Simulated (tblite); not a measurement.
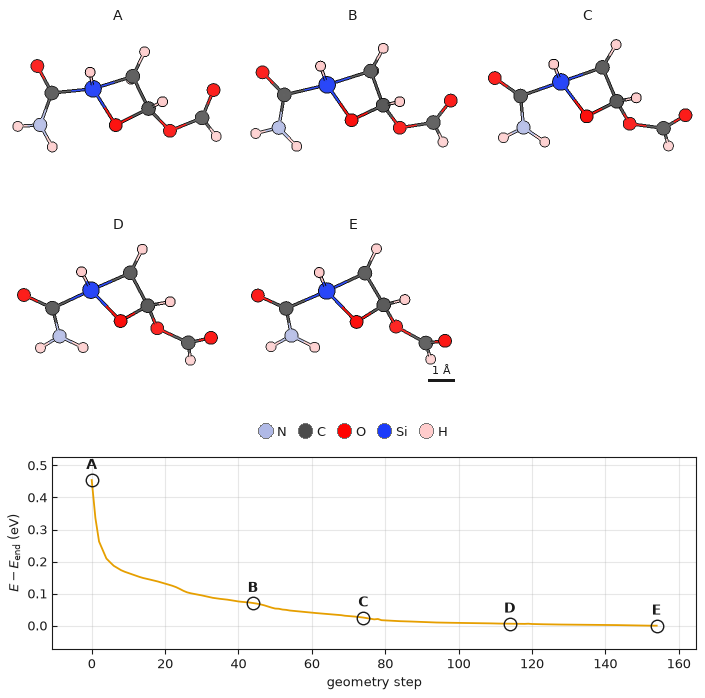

Frames of a relaxation of C4H7NO4Si, marked on the history of the run. A ball-and-stick model, seen from a free direction.

All numbers below come from tblite 0.8.0, GFN2-xTB geometry optimisation, gas phase. 

Q: Describe the path.

A: The largest move after the best rigid fit is that of an O atom, 1.73 Å. Largest moves by element: O 1.73 Å, H 1.24 Å, C 0.76 Å, N 0.68 Å, Si 0.29 Å. Some distances before and after: C–Si 1.860 → 1.914 Å, C–O 1.457 → 1.410 Å, C–C 1.563 → 1.525 Å, C–O 1.363 → 1.329 Å. Bond angles that change, for instance: O–C–Si 116.8° → 121.6°, C–C–O 96.8° → 101.1°, C–Si–C 116.8° → 120.9°. Among other motions, torsion angles change about C–O by about 70°, C–Si by about 40°. Over 154 geometry steps the energy falls by 0.454 eV. The run took 3.8 s on 1 thread of Intel(R) Xeon(R) Processor @ 2.50GHz, with other jobs on the host. From step 0 to 44: an O atom moves most (0.49 Å), energy −0.384 eV. From step 44 to 74: an O atom moves most (0.60 Å), energy −0.045 eV. From step 74 to 114: an O atom moves most (0.58 Å), energy −0.019 eV. From step 114 to 154: an O atom moves most (0.27 Å), energy −0.006 eV.

```tsv
step	E − E(0), eV
0	0.0000
1	-0.1182
2	-0.1918
3	-0.2184
4	-0.2448
5	-0.2564
6	-0.2675
7	-0.2744
8	-0.2812
9	-0.2861
10	-0.2901
18	-0.3164
25	-0.3456
33	-0.3674
40	-0.3788
48	-0.3943
55	-0.4081
63	-0.4168
71	-0.4253
78	-0.4334
86	-0.4409
93	-0.4441
101	-0.4458
109	-0.4472
116	-0.4483
124	-0.4502
131	-0.4510
139	-0.4518
146	-0.4533
154	-0.4543
```
